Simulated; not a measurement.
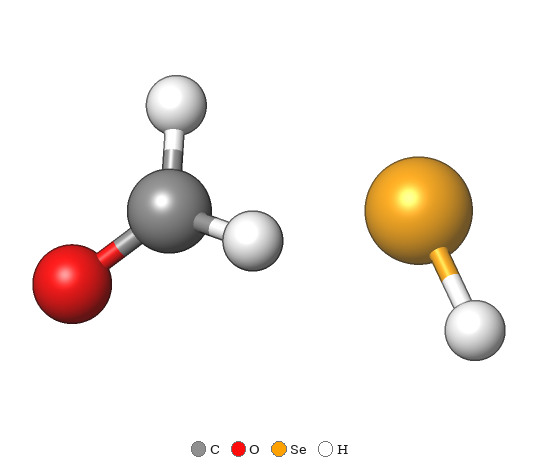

The picture shows a molecular structure as a ball-and-stick model. Every bond is drawn as one stick, whatever its order.

Charge −1, singlet. Computed geometry: PBE0-D4/def2-TZVPD optimisation. No frequency run is at hand to confirm it as a minimum.

Count the atoms of each element.

CH₃OSe⁻, 6 atoms: 1 carbon, 3 hydrogen, 1 oxygen and 1 selenium. Judged by distances it falls into 2 fragments: CH2O, HSe.

Give the symmetry (Schoenflies symbol).

C1.

Cost: the PBE0-D4/def2-TZVPD run behind this (6 atoms in its input) needed 43 s on 2 threads of Arm Neoverse V2. The host was shared, and the program was a development build.
